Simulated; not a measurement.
# Ca4Zn2Se3S3: random occupations of a lattice, part 2 of 4

Aim: for Ca4Zn2Se3S3, see how the arrangement of the elements on one lattice changes energy, volume and gap.

DFT PBE, scalar-relativistic, plane waves, PAW.

### Step 3. The log goes on: elements placed on the rock salt lattice with like neighbours

The log, continued:

```text
relax step  16: F+E_penalty+E_count = -66074.22528366 eV  Δ(F+E_penalty+E_count) = +1.591e-1 eV  max|allowed force component| = 5.315e-1 eV/Å  Δτ_max = 0.2000 Å  P = -0.291 GPa  Ω = 570.482 Å³  energy of the carried Pulay correction = -3.234e-2 eV  (8 SCF iters, dr2 threshold 8.15e-7 eV, rejected (line search))
relax step  17: F+E_penalty+E_count = -66074.39782616 eV  Δ(F+E_penalty+E_count) = -1.341e-2 eV  max|allowed force component| = 2.562e-2 eV/Å  Δτ_max = 0.0369 Å  P = -0.004 GPa  Ω = 567.467 Å³  energy of the carried Pulay correction = -3.185e-2 eV  (10 SCF iters, accepted)
relax step  18: F+E_penalty+E_count = -66074.59439249 eV  Δ(F+E_penalty+E_count) = -1.966e-1 eV  max|allowed force component| = 2.357e-2 eV/Å  Δτ_max = 0.0000 Å  P = +0.568 GPa  Ω = 567.467 Å³  stress off target by 9.71e-1 GPa  SCF on the basis re-selected at this cell (its energy is not comparable with the rows above)  (9 SCF iters)
relax step  19: F+E_penalty+E_count = -66074.62144848 eV  Δ(F+E_penalty+E_count) = -2.706e-2 eV  max|allowed force component| = 6.491e-2 eV/Å  Δτ_max = 0.0351 Å  P = +0.089 GPa  Ω = 575.213 Å³  energy of the carried Pulay correction = -1.039e-3 eV  (7 SCF iters, dr2 threshold 2.36e-6 eV, accepted)
relax step  20: F+E_penalty+E_count = -66074.62201161 eV  Δ(F+E_penalty+E_count) = -5.631e-4 eV  max|allowed force component| = 1.135e-1 eV/Å  Δτ_max = 0.0658 Å  P = -0.068 GPa  Ω = 578.247 Å³  energy of the carried Pulay correction = -1.459e-3 eV  (8 SCF iters, dr2 threshold 2.63e-7 eV, accepted)
relax step  21: F+E_penalty+E_count = -66074.62702583 eV  Δ(F+E_penalty+E_count) = -5.014e-3 eV  max|allowed force component| = 2.248e-2 eV/Å  Δτ_max = 0.0387 Å  P = -0.002 GPa  Ω = 577.197 Å³  energy of the carried Pulay correction = -1.311e-3 eV  (6 SCF iters, dr2 threshold 8.04e-7 eV, accepted)
Basis set: ecut = 420 eV, 11285 PW (Γ), exchange–correlation on 120×108×144 points (8 copies of the dense FFT grid, shifted against one another)
iter 1 solved again at ethr=1.01e-6 eV; its pass at ethr=3.10e-3 eV (dr2=2.61e-3 eV) is discarded
SCF iter   1: F=—  HF=-66074.617293 eV  |F-HF|=—  |Δ(HF+E_count)|=         —  Δρ=3.00e-4  dr2=1.35e-5  ethr=1.01e-6  ⟨swp⟩=3.0  Hψ=2182  notcnv=0
preconditioner: auto → Resta (q_TF=auto, 2.389 Å⁻¹)  ε∞=3.5  [insulator: Δε(μ)=2.534 eV  Ē_g=13.216 eV  σ=0.100 eV  W_gap=1.00  n_scr=126 (ndim 8)  ℏωp=21.0 eV  f_vac=0.020  D(μ)=0.00/eV (n_scr^D=0)  ε∞_Penn≈3.5]
SCF iter   2: F=—  HF=-66074.625610 eV  |F-HF|=—  |Δ(HF+E_count)|=   8.32e-3  Δρ=1.52e-4  dr2=3.91e-6  ethr=5.21e-9  ⟨swp⟩=2.0  Hψ=448  notcnv=0
SCF iter   3: F=—  HF=-66074.628185 eV  |F-HF|=—  |Δ(HF+E_count)|=   2.58e-3  Δρ=2.44e-5  dr2=5.52e-7  ethr=1.51e-9  ⟨swp⟩=2.0  Hψ=448  notcnv=0
SCF iter   4: F=—  HF=-66074.628238 eV  |F-HF|=—  |Δ(HF+E_count)|=   5.33e-5  Δρ=4.45e-6  dr2=6.20e-8  ethr=2.12e-10  ⟨swp⟩=2.0  Hψ=424  notcnv=0
SCF iter   5: F=—  HF=-66074.628239 eV  |F-HF|=—  |Δ(HF+E_count)|=   8.10e-7  Δρ=1.29e-6  dr2=1.25e-8  ethr=2.39e-11  ⟨swp⟩=2.0  Hψ=422  notcnv=0
SCF iter   6: F=-66074.628239 eV  HF=-66074.628239 eV  |F-HF|=1.05e-9  |Δ(HF+E_count)|=   2.33e-8  Δρ=4.37e-7  dr2=1.91e-9  ethr=3.32e-12  ⟨swp⟩=7.5  Hψ=1154  notcnv=0
SCF 22 converged in 6 iterations: F = -66074.628239 eV  dr2 = 1.91e-9
relax step  22: F+E_penalty+E_count = -66074.62823897 eV  Δ(F+E_penalty+E_count) = -1.213e-3 eV  max|allowed force component| = 2.245e-2 eV/Å  Δτ_max = 0.0000 Å  P = -0.004 GPa  Ω = 577.197 Å³  stress off target by 1.80e-2 GPa  SCF on the basis re-selected at this cell (its energy is not comparable with the rows above)  (6 SCF iters)
basis re-selected at this cell: Δ(F+E_penalty+E_count) = -1.213e-3 eV, ΔP = -0.001 GPa vs the last step (what re-selecting the basis moved, of the pressure what is left beyond the Pulay correction that the steps carried, after the strain that the cell walked since its last selection, with what the two solves' SCF thresholds leave and, on support functions, any second-order correction that the steps lacked; it is no measure of the basis error at this ecutwfc). The dense FFT grid was sized anew with the basis: this SCF ran on 60×54×72 points, the steps before it on 54×54×72, so part of this shift can come from that change (see relax.cell in the input reference). This SCF's stress stands 1.80e-2 GPa from its target on what of the cell is left free (relax.cell.stress_tol is 3.00e-1 GPa) and its largest allowed force component is 2.25e-2 eV/Å (relax.f_tol is 4.00e-2 eV/Å): within both
SCF converged after 6 iterations
Free energy (F): -66074.628239 eV
Harris-Foulkes:  -66074.628239 eV  (|F-HF|=1.05e-9)
Internal energy: -66074.628239 eV  (E = F + TS)
E sigma→0 (E₀):  -66074.628239 eV
Fermi energy:    7.493018 eV
--- Per-component energies (eV) ---
  E_band       = -3427.227481
  E_kinetic    = 4110.875366
  E_local      = -31548.566922  (includes V_loc(G=0)·N_el)
  E_nonlocal   = -439.176623
  E_hartree    = 13989.414183
  E_xc         = -2864.061236
  E_vxc        = -2703.574624  (∫ρ·V_xc dr)
  E_paw        = -29251.665147  (= ΣΔE_a)
  E_vpaw       = -825.609351  (= ΣTr[D̂ρ^β])
  E_aug_tail   = -0.005032  (compensation charges beyond the density's cutoff)
  E_ewald      = -20071.442829
  E_smearing   = -0.000000  (= −TS)
  E_closure    = 0.000000  (closes the sum)
  Σ components = -66074.628239   (vs F -66074.628239, Δ=0.00e0)
--- Forces (eV/Å), atoms counted from 1 ---
  atom   1  S     -0.00443819     0.00090299     0.00242559
  atom   2  S      0.00775812    -0.01579026    -0.00122675
  atom   3  S     -0.00247646    -0.00334435    -0.00422155
  atom   4  S      0.00156451    -0.00100871    -0.00024761
  atom   5  S      0.01100594     0.01224943     0.00103636
  atom   6  S     -0.00484152     0.00676791    -0.00147961
  atom   7  Ca    -0.00057329    -0.00337805    -0.00554856
  atom   8  Ca     0.00723186    -0.00685524     0.00669889
  atom   9  Ca    -0.00101826    -0.00611090     0.00818380
  atom  10  Ca     0.00025890     0.00175249    -0.00801008
  atom  11  Ca    -0.00466490    -0.00251520    -0.00430282
  atom  12  Ca     0.00223665     0.00068806     0.00447038
  atom  13  Ca     0.00955656    -0.00455117     0.00835883
  atom  14  Ca    -0.00002423     0.00454164    -0.00455131
  atom  15  Zn     0.00104115     0.00542667     0.00429660
  atom  16  Zn    -0.00064190     0.00947120     0.00355461
  atom  17  Zn    -0.00916481    -0.00407002    -0.00340038
  atom  18  Zn    -0.00254036    -0.00460495     0.00363216
  atom  19  Se    -0.00352267     0.00760562    -0.00994592
  atom  20  Se    -0.00010068    -0.00736432    -0.00149330
  atom  21  Se    -0.00176203     0.00376139    -0.01602019
  atom  22  Se    -0.00742368    -0.00808926    -0.00053041
  atom  23  Se     0.01254084     0.00143268     0.02245348
  atom  24  Se    -0.01000555     0.01307485    -0.00412791
  max |Σ_I F_I| component: 7.48e-6 eV/Å
--- Stress (GPa, compression-positive) ---
       -0.009823      -0.000543      -0.008527
       -0.000543       0.006408       0.007014
       -0.008527       0.007014      -0.007359
  P = ⅓ Tr σ = -0.0036 GPa (-0.036 kbar)
--- Band table (eV) ---
  k-point 0: bands = ["-40.2450", "-40.2397", "-40.2104", "-40.1717", "-40.1672", "-40.0637", "-40.0596", "-40.0180", "-40.0030", "-39.9939", "-39.9641", "-39.9627", "-39.9558", "-39.9506", "-39.9101", "-39.8886", "-39.8802", "-39.8795", "-39.8698", "-39.8642", "-39.7982", "-39.7927", "-39.7253", "-39.7202", "-39.7000", "-39.2979", "-39.2906", "-39.2753", "-39.2730", "-39.2680", "-33.7392", "-33.7092", "-33.6879", "-33.5553", "-33.4542", "-33.3208", "-33.2716", "-33.2376", "-14.8104", "-14.7860", "-14.7657", "-14.7558", "-14.7523", "-14.7339", "-14.7308", "-14.7125", "-14.6999", "-14.6081", "-14.5984", "-14.5826", "-14.5262", "-14.4764", "-14.4756", "-14.4101", "-14.3753", "-14.3598", "-14.3405", "-14.3321", "-14.3112", "-14.3062", "-14.2899", "-14.2723", "-5.8072", "-5.6303", "-5.4745", "-5.4196", "-5.2795", "-5.2305", "-5.0957", "-5.0384", "-4.9639", "-4.8395", "-4.6766", "-4.4708", "-0.0973", "-0.0194", "-0.0088", "0.0119", "0.0322", "0.0772", "0.0887", "0.0962", "0.1176", "0.1255", "0.1486", "0.1643", "0.1797", "0.1861", "0.2162", "0.2482", "0.2720", "0.2845", "0.2980", "0.3122", "1.8625", "2.1589", "2.2276", "2.4717", "3.2328", "3.3598", "3.4972", "3.5838", "3.6395", "3.7478", "3.8431", "3.9582", "4.0169", "4.1973", "4.2983", "4.3816", "4.4356", "4.5493", "4.6613", "4.7263", "4.7934", "4.8289", "4.8722", "4.9241", "5.0266", "5.0751", "5.1313", "5.1993", "5.2459", "5.3793", "5.4236", "5.5545", "5.6106", "5.7104", "5.7556", "6.0509", "9.0743", "9.2361", "9.3640", "9.5391", "9.7212", "9.7475", "9.9036", "10.0930", "10.1376", "10.3233", "10.3907", "10.5385", "10.5896", "10.7162", "10.8269", "10.9020", "10.9726", "11.0720", "11.1937", "11.2397", "11.2917", "11.3482", "11.4111", "11.4595", "11.5327", "11.5675"]
  k-point 1: bands = ["-40.2450", "-40.2397", "-40.2104", "-40.1717", "-40.1672", "-40.0637", "-40.0596", "-40.0180", "-40.0030", "-39.9939", "-39.9641", "-39.9627", "-39.9558", "-39.9506", "-39.9101", "-39.8886", "-39.8802", "-39.8795", "-39.8698", "-39.8642", "-39.7982", "-39.7927", "-39.7253", "-39.7202", "-39.7000", "-39.2979", "-39.2906", "-39.2753", "-39.2730", "-39.2680", "-33.7392", "-33.7092", "-33.6879", "-33.5553", "-33.4542", "-33.3208", "-33.2716", "-33.2375", "-14.8104", "-14.7862", "-14.7664", "-14.7562", "-14.7537", "-14.7345", "-14.7313", "-14.7130", "-14.7007", "-14.6087", "-14.5993", "-14.5839", "-14.5256", "-14.4762", "-14.4755", "-14.4091", "-14.3751", "-14.3582", "-14.3388", "-14.3322", "-14.3110", "-14.3049", "-14.2898", "-14.2703", "-5.9097", "-5.5642", "-5.5024", "-5.3431", "-5.2577", "-5.2157", "-5.1513", "-5.0466", "-4.9374", "-4.8260", "-4.6850", "-4.4682", "-0.0966", "-0.0247", "-0.0054", "0.0131", "0.0345", "0.0811", "0.0889", "0.1059", "0.1189", "0.1314", "0.1491", "0.1594", "0.1701", "0.1980", "0.2183", "0.2429", "0.2713", "0.2832", "0.2961", "0.3115", "1.7837", "2.0308", "2.1723", "2.2943", "3.2217", "3.2556", "3.3482", "3.4901", "3.5432", "3.6725", "3.7475", "4.0720", "4.2217", "4.3265", "4.4217", "4.5208", "4.5488", "4.6233", "4.7264", "4.7792", "4.8214", "4.8670", "4.9470", "5.0219", "5.0894", "5.1510", "5.2032", "5.2539", "5.3437", "5.4049", "5.4476", "5.5528", "5.5960", "5.7765", "6.0443", "6.2265", "8.7596", "8.9361", "8.9949", "9.1149", "9.2932", "9.5264", "9.6215", "10.0472", "10.1751", "10.2811", "10.3529", "10.5462", "10.5977", "10.7271", "10.7882", "10.9185", "10.9898", "11.0397", "11.1727", "11.2509", "11.2914", "11.3340", "11.3953", "11.4297", "11.4870", "11.5295"]
--- Relaxed structure (20 steps of the walk, 18 accepted, 2 SCFs on fresh bases) ---
  F+E_penalty+E_count = -66074.62823897 eV   max|allowed force component| = 2.245e-2 eV/Å   (the final SCF, on the basis selected at the relaxed cell)
  cell:  # Å, volume = 577.1966 Å³
    - [-6.074810854172441, -5.322573868731009, -0.1895543221142825]
    - [0.18259421535674447, 5.3295339754885465, 6.054457174189881]
    - [-6.168009171434159, 5.226217863878445, -6.133735277936525]
  atoms:
    - { symbol: S, position: [0.7076353768375293, 0.33249665964000075, 0.8509504101880315] }
    - { symbol: S, position: [0.43803549272848874, 0.5321718062080701, 0.49715346732692434] }
    - { symbol: S, position: [0.31367349698071534, 0.6937487508906217, 0.1840560083979022] }
    - { symbol: S, position: [0.8081152052265415, 0.667295042724527, 0.15584734144073398] }
    - { symbol: S, position: [0.1946692148925145, 0.7821628785494539, 0.8322973950025423] }
    - { symbol: S, position: [0.826051676571092, 0.1695342814713734, 0.1621378517159992] }
    - { symbol: Ca, position: [0.5140014783018121, -0.0008238894059107334, -0.0006294501702919812] }
    - { symbol: Ca, position: [1.0123359444365039, -0.019412912829851692, 1.00450615833636] }
    - { symbol: Ca, position: [0.8365699064920649, 0.1543478224205898, 0.6600199849244056] }
    - { symbol: Ca, position: [0.6452331431896484, 0.3651509922399621, 0.3280493422762156] }
    - { symbol: Ca, position: [0.1430818634396121, 0.3561153784273844, 0.32403959879847727] }
    - { symbol: Ca, position: [0.5103444380922042, 0.4990332727267016, -0.0028439635822439246] }
    - { symbol: Ca, position: [1.0056426545539885, 0.4942454350362891, 1.0130384796922094] }
    - { symbol: Ca, position: [0.6468711841729076, 0.8512978304151761, 0.32339215640532215] }
    - { symbol: Zn, position: [0.2944042942898847, 0.22080707992602794, 0.5789344876317886] }
    - { symbol: Zn, position: [0.8911242610381295, 0.6161278393258302, 0.7407574467210051] }
    - { symbol: Zn, position: [0.3678747118142888, 0.6285675388792387, 0.7171022923663251] }
    - { symbol: Zn, position: [0.19167624347338755, 0.8100102506286171, 0.39678702545552824] }
    - { symbol: Se, position: [0.1922522524051196, 0.29964161498019465, 0.8115071990902181] }
    - { symbol: Se, position: [-0.05262553576900919, 0.5208132152388154, 0.5080164221183235] }
    - { symbol: Se, position: [0.7003601774462325, 0.8048129622155104, 0.8089594192488825] }
    - { symbol: Se, position: [0.47867564360907355, 0.046403554596389174, 0.5126358492636215] }
    - { symbol: Se, position: [0.010979599289967057, 0.0031713690183498566, 0.45469436880868075] }
    - { symbol: Se, position: [0.3344516855873012, 0.18607014267664013, 0.15454366264303965] }
```

Run time: 3.1 min. Hardware: 4 threads of Arm Neoverse V2, shared host; peak memory 1.2 GiB.

The steps of the relaxation:

| step | energy from step 1 (eV/cell) | largest force component (eV/Å) | pressure (GPa) | volume (Å³) |
| --- | --- | --- | --- | --- |
| 1 | 0.0000 | 2.0951 | 31.61 | 405.33 |
| 2 | -9.0967 | 0.8346 | 12.24 | 464.91 |
| 3 | -11.7140 | 0.2201 | 3.40 | 511.94 |
| 4 | -11.9504 | 0.3009 | -1.60 | 556.85 |
| 5 | -12.1465 | 0.4176 | -0.41 | 548.03 |
| 6 | -12.1833 | 0.3699 | 0.56 | 541.48 |
| 7 | -12.3562 | 0.3021 | 0.58 | 544.91 |
| 8 | -12.4891 | 0.2937 | 0.09 | 554.91 |
| 9 | -12.6251 | 0.2178 | 0.01 | 558.72 |
| 10x | -12.6160 | 0.5133 | 0.09 | 561.30 |
| 11 | -12.6727 | 0.1258 | -0.05 | 560.91 |
| 12 | -12.7047 | 0.1891 | -0.02 | 561.92 |
| 13 | -12.7582 | 0.1962 | 0.04 | 563.12 |
| 14 | -12.7986 | 0.3031 | 0.10 | 565.36 |
| 15 | -12.8483 | 0.1142 | 0.12 | 566.31 |
| 16x | -12.6892 | 0.5315 | -0.29 | 570.48 |
| 17 | -12.8617 | 0.0256 | 0.00 | 567.47 |
| 18 | -13.0583 | 0.0236 | 0.57 | 567.47 |
| 19 | -13.0854 | 0.0649 | 0.09 | 575.21 |
| 20 | -13.0859 | 0.1135 | -0.07 | 578.25 |
| 21 | -13.0909 | 0.0225 | 0.00 | 577.20 |
| 22 | -13.0921 | 0.0225 | 0.00 | 577.20 |

Step 1 is the start. Steps 18, 22 repeat the geometry before on a plane-wave basis chosen anew for that cell, so the energy can jump there without any move; the table keeps such jumps. 2 steps were tried and not accepted (10, 16; marked x where the table lists them).

| input's cell | before | after | change |
| --- | --- | --- | --- |
| a (Å) | 7.257 | 8.079 | +11.3 % |
| b (Å) | 7.257 | 8.068 | +11.2 % |
| c (Å) | 8.888 | 10.148 | +14.2 % |
| α (°) | 90.00 | 97.30 | +7.30° |
| β (°) | 90.00 | 82.42 | -7.58° |
| γ (°) | 120.00 | 118.02 | -1.98° |
| volume (Å³/atom) | 16.89 | 24.05 | +42.4 % |

The atom that moved most is Zn15, by 1.15 Å, apart from the change of the cell.

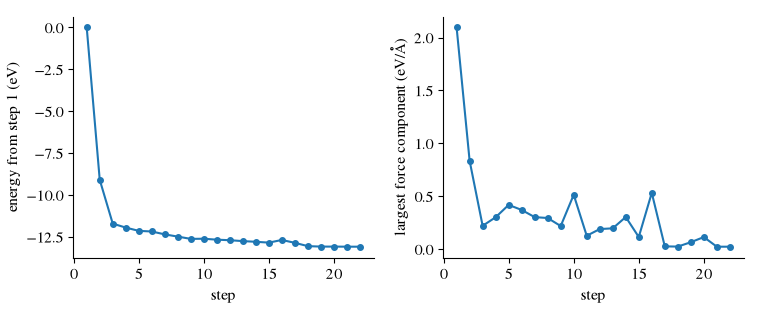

How energy and force went from step to step.

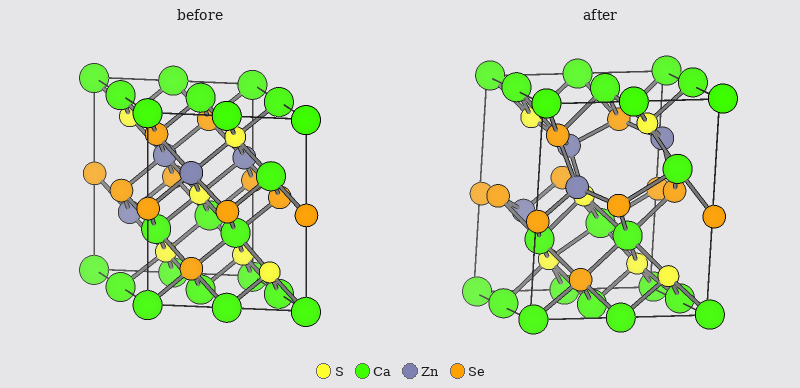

Before and after, at one scale, seen slightly off an axis. One cell is drawn; atoms on the faces stand again on the opposite ones.

(Continued in part 3 of 4.)
